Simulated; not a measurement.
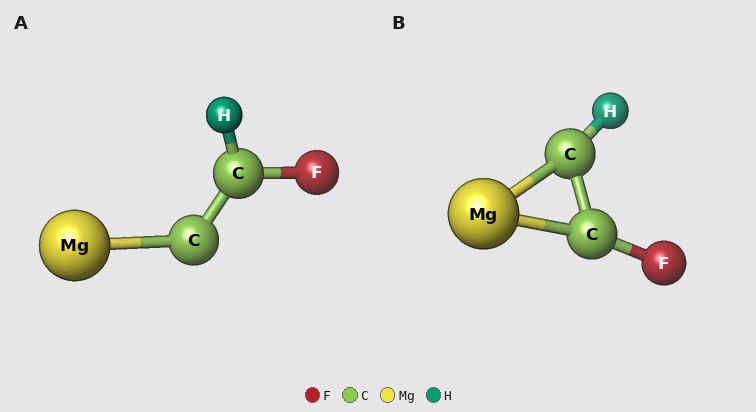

2 stationary structures of one formula. Geometries: PBE0-D4/def2-TZVP. Electronic energies: r2SCAN-D4/def2-TZVPP, without zero-point energy. No frequency run is at hand to confirm each as a minimum.

Question: Rank them by energy, lowest first.

Answer: B is lowest (Cs); A lies 36.1 kJ/mol above it (Cs).

Give E(B) − E(A) in kJ/mol at these levels too: PBE-D4/def2-TZVPP; PBE0-D4/def2-TZVPP; r2SCAN-D4/def2-TZVPP; PBE0-D4/def2-TZVP; B3LYP-D4/def2-TZVPP; ωB97M-V/def2-TZVPP; RHF-CCSD(T) (frozen core)/def2-TZVPP.

```tsv
level	E(B) − E(A) (kJ/mol)
PBE-D4/def2-TZVPP	−20.7
PBE0-D4/def2-TZVPP	−29.2
r2SCAN-D4/def2-TZVPP	−36.1
PBE0-D4/def2-TZVP	−29.2
B3LYP-D4/def2-TZVPP	−11.7
ωB97M-V/def2-TZVPP	−39.6
RHF-CCSD(T) (frozen core)/def2-TZVPP	−3.2
```

Timing: 14 timed runs behind this (inputs of 5 atoms) took 1.7 to 43 s of wall time each (median 3.6 s), on 2 threads of Arm Neoverse V1. The hosts were shared, so the times are rough. The program was a development build.
